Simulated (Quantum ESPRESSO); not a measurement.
**Carriers in Al3Ga5N8 (alloy, x = 0.625, one random ordering in a cell of 16 atoms, cell built by hand)**

Wanted: the gap, valleys, effective masses and constant-relaxation-time transport of Al3Ga5N8 (alloy, x = 0.625, one random ordering in a cell of 16 atoms, cell built by hand).

Main program and level: Quantum ESPRESSO 7.5; DFT PBEsol, scalar-relativistic, plane waves, GBRV ultrasoft pseudopotentials.

The structure was built from a prototype and need not be the compound's stable phase.

## 1. The structure

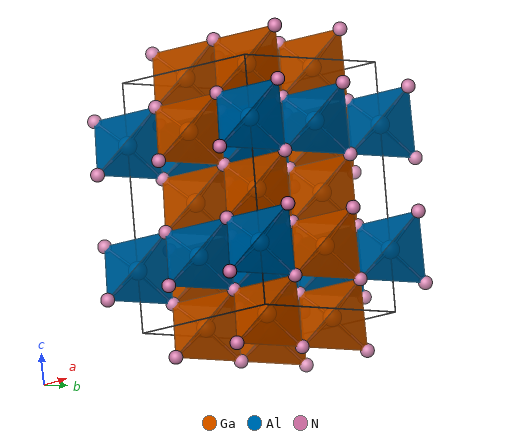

The starting structure, seen from a free direction (gallium orange, aluminium blue, nitrogen pink). This picture shows the conventional cell, with its axes. Some periodic images of atoms are drawn too.

## 2. A first look on a coarse mesh

A cheap first run: it tells metal from semiconductor and sets the mesh and the occupations of what follows.

Input file probe.in:

```
&control
   calculation = 'scf'
   prefix = 'x'
   outdir = './tmp'
   pseudo_dir = './pseudo'
   tprnfor = .true.
   tstress = .true.
   verbosity = 'high'
/
&system
   ibrav = 0
   nat = 16
   ntyp = 3
   ecutwfc = 45.0
   ecutrho = 270.0
   occupations = 'smearing'
   smearing = 'gaussian'
   degauss = 0.01
/
&electrons
   conv_thr = 1.0d-07
   mixing_beta = 0.7
   electron_maxstep = 100
/
ATOMIC_SPECIES
 Ga     69.7230  Ga.upf
 Al     26.9815  Al.upf
 N      14.0070  N.upf
CELL_PARAMETERS angstrom
    -3.150161000    3.150161000    4.455000000
     3.150161000   -3.150161000    4.455000000
     3.150161000    3.150161000   -4.455000000
ATOMIC_POSITIONS crystal
 Ga     0.250000000   0.250000000   0.500000000
 Ga     0.250000000   0.750000000   0.000000000
 Al     0.250000000   0.750000000   0.500000000
 Al     0.250000000   0.250000000   0.000000000
 Al     0.750000000   0.750000000   0.000000000
 Ga     0.750000000   0.250000000   0.500000000
 Ga     0.750000000   0.250000000   0.000000000
 Ga     0.750000000   0.750000000   0.500000000
 N      0.375000000   0.625000000   0.750000000
 N      0.375000000   0.125000000   0.250000000
 N      0.375000000   0.125000000   0.750000000
 N      0.375000000   0.625000000   0.250000000
 N      0.875000000   0.125000000   0.250000000
 N      0.875000000   0.625000000   0.750000000
 N      0.875000000   0.625000000   0.250000000
 N      0.875000000   0.125000000   0.750000000
K_POINTS automatic
 4 4 4 0 0 0
```

On the command line:

```bash
$ OMP_NUM_THREADS=1 mpirun -n 4 pw.x -nk 4 -in probe.in > probe.out
```

The program printed:

```text
[banners, grids, parts of the stress and lines that vanish by symmetry left out]
Program PWSCF v.7.5
     Message from routine setup:
     using ibrav=0 with symmetry is DISCOURAGED, use correct ibrav instead

     bravais-lattice index     =            0
     lattice parameter (alat)  =      11.9059  a.u.
     unit-cell volume          =    1193.3554 (a.u.)^3
     number of atoms/cell      =           16
     number of atomic types    =            3
     number of electrons       =       144.00
     number of Kohn-Sham states=           86
     kinetic-energy cutoff     =      45.0000  Ry
     charge density cutoff     =     270.0000  Ry
     scf convergence threshold =      1.0E-07
     mixing beta               =       0.7000
     number of iterations used =            8  plain     mixing
     Exchange-correlation= SLA  PW   PSX  PSC
                           (   1   4  10   8   0   0   0)

     celldm(1)=  11.905883  celldm(2)=   0.000000  celldm(3)=   0.000000
     celldm(4)=   0.000000  celldm(5)=   0.000000  celldm(6)=   0.000000

     crystal axes: (cart. coord. in units of alat)
               a(1) = (  -0.500000   0.500000   0.707107 )
               a(2) = (   0.500000  -0.500000   0.707107 )
               a(3) = (   0.500000   0.500000  -0.707107 )

     reciprocal axes: (cart. coord. in units 2 pi/alat)
               b(1) = ( -0.000000  1.000000  0.707107 )
               b(2) = (  1.000000 -0.000000  0.707107 )
               b(3) = (  1.000000  1.000000  0.000000 )

     PseudoPot. # 1 for Ga read from file:
     ./pseudo/Ga.upf
     Pseudo is Ultrasoft + core correction, Zval = 19.0

     PseudoPot. # 2 for Al read from file:
     ./pseudo/Al.upf
     Pseudo is Ultrasoft + core correction, Zval =  3.0

     PseudoPot. # 3 for N  read from file:
     ./pseudo/N.upf
     Pseudo is Ultrasoft + core correction, Zval =  5.0

     atomic species   valence    mass     pseudopotential
     Ga               19.00    69.72300     Ga( 1.00)
     Al                3.00    26.98150     Al( 1.00)
     N                 5.00    14.00700     N ( 1.00)

      8 Sym. Ops. (no inversion) found

                                    s                        frac. trans.

      isym =  1     identity

 cryst.   s( 1) = (     1          0          0      )
                  (     0          1          0      )
                  (     0          0          1      )

 cart.    s( 1) = (  1.0000000 -0.0000000 -0.0000000 )
                  ( -0.0000000  1.0000000  0.0000000 )
                  (  0.0000000  0.0000000  1.0000000 )

      isym =  2     180 deg rotation - cart. axis [0,0,1]

 cryst.   s( 2) = (     0          1          0      )
                  (     1          0          0      )
                  (    -1         -1         -1      )

 cart.    s( 2) = ( -1.0000000  0.0000000 -0.0000000 )
                  (  0.0000000 -1.0000000  0.0000000 )
                  ( -0.0000000 -0.0000000  1.0000000 )

      isym =  3     180 deg rotation - cart. axis [1,1,0]

[...]
(     0         -1          0      )
                  (     1          1          1      )

[...]
(  1.0000000 -0.0000000 -0.0000000 )
                  (  0.0000000  0.0000000 -1.0000000 )

      isym =  4     180 deg rotation - cart. axis [1,-1,0]

[...]
(    -1          0          0      )
                  (     0          0         -1      )

[...]
( -1.0000000  0.0000000 -0.0000000 )
                  ( -0.0000000 -0.0000000 -1.0000000 )

      isym =  5     inv. 180 deg rotation - cart. axis [0,1,0]

[...]
(     1          1          1      )
                  (    -1          0          0      )

[...]
( -0.0000000 -1.0000000  0.0000000 )
                  (  0.0000000 -0.0000000  1.0000000 )

      isym =  6     inv. 180 deg rotation - cart. axis [1,0,0]

[...]
(     0          0         -1      )
                  (     0         -1          0      )

[...]
(  0.0000000  1.0000000  0.0000000 )
                  ( -0.0000000  0.0000000  1.0000000 )

      isym =  7     inv.  90 deg rotation - cart. axis [0,0,-1]

 cryst.   s( 7) = (    -1         -1         -1      )
                  (     0          0          1      )
                  (     1          0          0      )

 cart.    s( 7) = ( -0.0000000 -1.0000000  0.0000000 )
                  (  1.0000000  0.0000000 -0.0000000 )
                  (  0.0000000 -0.0000000 -1.0000000 )

      isym =  8     inv.  90 deg rotation - cart. axis [0,0,1]

 cryst.   s( 8) = (     0          0          1      )
                  (    -1         -1         -1      )
                  (     0          1          0      )

 cart.    s( 8) = (  0.0000000  1.0000000  0.0000000 )
                  ( -1.0000000 -0.0000000 -0.0000000 )
                  ( -0.0000000  0.0000000 -1.0000000 )

   Cartesian axes

     site n.     atom                  positions (alat units)
         1        Ga     tau(   1) = (   0.2500000   0.2500000   0.0000000  )
         2        Ga     tau(   2) = (   0.2500000  -0.2500000   0.7071067  )
         3        Al     tau(   3) = (   0.5000000   0.0000000   0.3535534  )
         4        Al     tau(   4) = (   0.0000000   0.0000000   0.3535534  )
         5        Al     tau(   5) = (   0.0000000   0.0000000   1.0606601  )
[...]
9        N      tau(   9) = (   0.5000000   0.2500000   0.1767767  )
        10        N      tau(  10) = (   0.0000000   0.2500000   0.1767767  )
[...]
Crystallographic axes

     site n.     atom                  positions (cryst. coord.)
[...]
3        Al     tau(   3) = (  0.2500000  0.7500000  0.5000000  )
         4        Al     tau(   4) = (  0.2500000  0.2500000  0.0000000  )
         5        Al     tau(   5) = (  0.7500000  0.7500000  0.0000000  )
[...]
7        Ga     tau(   7) = (  0.7500000  0.2500000  0.0000000  )
         8        Ga     tau(   8) = (  0.7500000  0.7500000  0.5000000  )
[...]
15        N      tau(  15) = (  0.8750000  0.6250000  0.2500000  )
        16        N      tau(  16) = (  0.8750000  0.1250000  0.7500000  )

     number of k points=    13  Gaussian smearing, width (Ry)=  0.0100
                       cart. coord. in units 2pi/alat
        k(    1) = (   0.0000000   0.0000000   0.0000000), wk =   0.0312500
        k(    2) = (   0.2500000   0.2500000   0.0000000), wk =   0.1250000
        k(    3) = (  -0.5000000  -0.5000000   0.0000000), wk =   0.0625000
        [... further k-points left out ...]

                       cryst. coord.
        k(    1) = (   0.0000000   0.0000000   0.0000000), wk =   0.0312500
        k(    2) = (   0.0000000  -0.0000000   0.2500000), wk =   0.1250000
        k(    3) = (  -0.0000000   0.0000000  -0.5000000), wk =   0.0625000
        [... further k-points left out ...]

     Dense  grid:    89193 G-vectors     FFT dimensions: (  64,  64,  64)

     Smooth grid:    48767 G-vectors     FFT dimensions: (  54,  54,  54)

     Dynamical RAM for                 wfc:       7.98 MB

     Dynamical RAM for     wfc (w. buffer):      39.91 MB

     Dynamical RAM for           str. fact:       4.08 MB

     Dynamical RAM for           local pot:       0.00 MB

     Dynamical RAM for          nlocal pot:      16.80 MB

     Dynamical RAM for                qrad:       3.96 MB

     Dynamical RAM for          rho,v,vnew:      10.08 MB

     Dynamical RAM for               rhoin:       3.36 MB

     Dynamical RAM for            rho*nmix:      21.78 MB

     Dynamical RAM for           G-vectors:       5.48 MB

     Dynamical RAM for          h,s,v(r/c):       1.35 MB

     Dynamical RAM for          <psi|beta>:       0.24 MB

     Dynamical RAM for                 psi:      15.96 MB

     Dynamical RAM for                hpsi:      15.96 MB

     Dynamical RAM for                spsi:      15.96 MB

     Dynamical RAM for      wfcinit/wfcrot:      16.13 MB

     Dynamical RAM for           addusdens:      67.03 MB

     Dynamical RAM for          addusforce:      71.48 MB

     Dynamical RAM for         addusstress:      68.90 MB

     Initial potential from superposition of free atoms

     starting charge     138.9929, renormalised to     144.0000
     Starting wfcs are  104 randomized atomic wfcs

     per-process dynamical memory:   121.5 Mb

     Self-consistent Calculation

     iteration #  1     ecut=    45.00 Ry     beta= 0.70
     Davidson diagonalization with overlap

---- Real-time Memory Report at c_bands before calling an iterative solver
           142 MiB given to the printing process from OS
           118 MiB allocation reported by mallinfo(arena+hblkhd)
------------------
     ethr =  1.00E-02,  avg # of iterations =  3.6

     total energy              =   -2244.95468427 Ry
     estimated scf accuracy    <      19.97091521 Ry

     iteration #  2     ecut=    45.00 Ry     beta= 0.70
     Davidson diagonalization with overlap

---- Real-time Memory Report at c_bands before calling an iterative solver
           230 MiB given to the printing process from OS
           147 MiB allocation reported by mallinfo(arena+hblkhd)
------------------
     ethr =  1.00E-02,  avg # of iterations =  2.5

     total energy              =   -2253.68118263 Ry
     estimated scf accuracy    <      19.96397428 Ry

[...]
total energy              =   -2256.73287011 Ry
[...]
iteration # 10     ecut=    45.00 Ry     beta= 0.70
     Davidson diagonalization with overlap

---- Real-time Memory Report at c_bands before calling an iterative solver
           242 MiB given to the printing process from OS
           159 MiB allocation reported by mallinfo(arena+hblkhd)
------------------
     ethr =  8.00E-10,  avg # of iterations =  4.0

     total energy              =   -2256.73287013 Ry
     estimated scf accuracy    <       0.00000026 Ry

     iteration # 11     ecut=    45.00 Ry     beta= 0.70
     Davidson diagonalization with overlap

---- Real-time Memory Report at c_bands before calling an iterative solver
           242 MiB given to the printing process from OS
           159 MiB allocation reported by mallinfo(arena+hblkhd)
------------------
     ethr =  1.84E-10,  avg # of iterations =  3.1

     End of self-consistent calculation

          k = 0.0000 0.0000 0.0000 (  6081 PWs)   bands (ev):

   -82.8097 -82.8097 -82.8095 -82.8088 -82.8088 -82.8088 -82.8087 -82.8084
   -82.8084 -82.8079 -82.8073 -82.8073 -82.8037 -82.8037 -82.8022  -6.2715
[...]
15.9247  16.6355  17.5303  18.2898  18.2898  18.4220

     occupation numbers
[...]
0.0000   0.0000   0.0000   0.0000   0.0000   0.0000

          k = 0.2500 0.2500 0.0000 (  6102 PWs)   bands (ev):

[...]
occupation numbers
[...]
k =-0.5000-0.5000 0.0000 (  6074 PWs)   bands (ev):

[...]
k = 0.2500-0.0000 0.1768 (  6072 PWs)   bands (ev):

[...]
k = 0.5000 0.2500 0.1768 (  6070 PWs)   bands (ev):

[...]
k =-0.5000 0.0000-0.3536 (  6116 PWs)   bands (ev):

[...]
k =-0.2500 0.2500-0.3536 (  6081 PWs)   bands (ev):

[...]
k = 0.5000 0.5000 0.3536 (  6032 PWs)   bands (ev):

[...]
k = 0.0000 0.0000 0.3536 (  6102 PWs)   bands (ev):

[...]
k =-1.0000-0.2500-0.1768 (  6070 PWs)   bands (ev):

[...]
k = 0.0000 0.5000 0.0000 (  6081 PWs)   bands (ev):

[...]
k =-0.7500-0.2500 0.0000 (  6032 PWs)   bands (ev):

[...]
occupation numbers
[...]
k =-1.0000-1.0000-0.7071 (  6074 PWs)   bands (ev):

[...]
occupation numbers
[...]
1.0000   1.0000   1.0000   1.0000   1.0000   1.0000   1.0000   1.0000
     0.0000   0.0000   0.0000   0.0000   0.0000   0.0000   0.0000   0.0000
[...]
the Fermi energy is    10.1675 ev

!    total energy              =   -2256.73287020 Ry
     estimated scf accuracy    <          2.2E-09 Ry
     smearing contrib. (-TS)   =      -0.00000000 Ry
     internal energy E=F+TS    =   -2256.73287020 Ry

     The total energy is F=E-TS. E is the sum of the following terms:
     one-electron contribution =   -1940.35715737 Ry
     hartree contribution      =    1045.48032969 Ry
     xc contribution           =    -296.72052133 Ry
     ewald contribution        =   -1065.13552118 Ry

     convergence has been achieved in  11 iterations

     Forces acting on atoms (cartesian axes, Ry/au):

     atom    1 type  1   force =     0.00070308    0.00070308   -0.00000000
     atom    2 type  1   force =    -0.00070308    0.00070308    0.00000000
     atom    3 type  2   force =    -0.00000000    0.00000000    0.00000000
     atom    4 type  2   force =    -0.00000000   -0.00000000    0.00166628
     atom    5 type  2   force =     0.00000000    0.00000000   -0.00166628
     atom    6 type  1   force =     0.00000000    0.00000000   -0.00000000
     atom    7 type  1   force =     0.00070308   -0.00070308    0.00000000
     atom    8 type  1   force =    -0.00070308   -0.00070308   -0.00000000
     atom    9 type  3   force =    -0.00000000    0.00023517    0.04276359
     atom   10 type  3   force =     0.00000000   -0.02975228    0.02133379
     atom   11 type  3   force =     0.00023517    0.00000000   -0.04276359
     atom   12 type  3   force =    -0.00023517    0.00000000   -0.04276359
     atom   13 type  3   force =    -0.02975228    0.00000000   -0.02133379
     atom   14 type  3   force =     0.02975228   -0.00000000   -0.02133379
     atom   15 type  3   force =     0.00000000   -0.00023517    0.04276359
     atom   16 type  3   force =    -0.00000000    0.02975228    0.02133379
     [... parts of the forces left out ...]

     Total force =     0.112632     Total SCF correction =     0.000297

     Computing stress (Cartesian axis) and pressure

          total   stress  (Ry/bohr**3)                   (kbar)     P=       -0.75
[...]
-0.00000000  -0.00000176  -0.00000000           -0.00       -0.26       -0.00
   0.00000000   0.00000000  -0.00001169            0.00        0.00       -1.72

     Writing all to output data dir ./tmp/x.save/ :
     XML data file, charge density, pseudopotentials, collected wavefunctions

   JOB DONE.
```

Wall time 73 s (4 MPI ranks of Arm Neoverse V2, shared host); peak memory 0.24 GiB; 4.9 min of CPU time.

Numbers from this step:

```
free energy                  : -30704.4149 eV
energy per atom              : -1919.0259 eV
volume per atom              : 11.05 Å³
pressure                     : -0.07467 GPa
gap on the ground-state mesh : 2.489 eV
```

Force by atom:

| atom | x (eV/Å) | y (eV/Å) | z (eV/Å) | size |
| --- | --- | --- | --- | --- |
| Ga1 | 0.02 | 0.02 | 0.00 | 0.03 |
| Ga2 | -0.02 | 0.02 | 0.00 | 0.03 |
| Al3 | 0.00 | 0.00 | 0.00 | 0.00 |
| Al4 | 0.00 | 0.00 | 0.04 | 0.04 |
| Al5 | 0.00 | 0.00 | -0.04 | 0.04 |
| Ga6 | 0.00 | 0.00 | 0.00 | 0.00 |
| Ga7 | 0.02 | -0.02 | 0.00 | 0.03 |
| Ga8 | -0.02 | -0.02 | 0.00 | 0.03 |
| N9 | 0.00 | 0.01 | 1.10 | 1.10 |
| N10 | 0.00 | -0.76 | 0.55 | 0.94 |
| N11 | 0.01 | 0.00 | -1.10 | 1.10 |
| N12 | -0.01 | 0.00 | -1.10 | 1.10 |
| N13 | -0.76 | 0.00 | -0.55 | 0.94 |
| N14 | 0.76 | 0.00 | -0.55 | 0.94 |
| N15 | 0.00 | -0.01 | 1.10 | 1.10 |
| N16 | 0.00 | 0.76 | 0.55 | 0.94 |

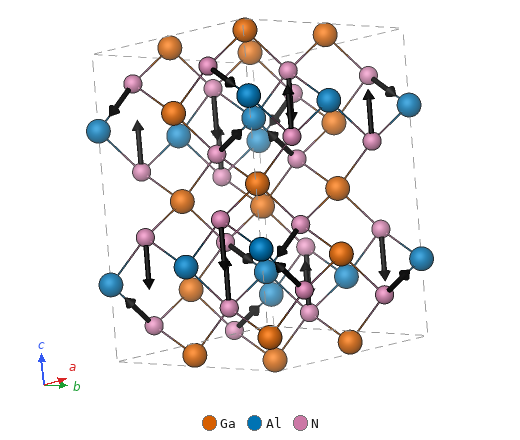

Force as arrows, the longest 1.10 eV/Å. Some periodic images of atoms are drawn too.

The cell starts near rest (-0.1 GPa), and the mesh shows a gap of 2.49 eV.

(Part 1 of 7 ends here.)

[Launcher and loader lines and one remark on files are left out of these logs.]

[Logs are printed without paths, hosts, clocks, repeated set-up lines and the standing remarks that a program may print on its own settings, such as how far it seeks lower states.]

[Hosts, paths, dates, database ids (printed as entryN), source tags and the programs' standing remarks are cut or masked in the printed files.]
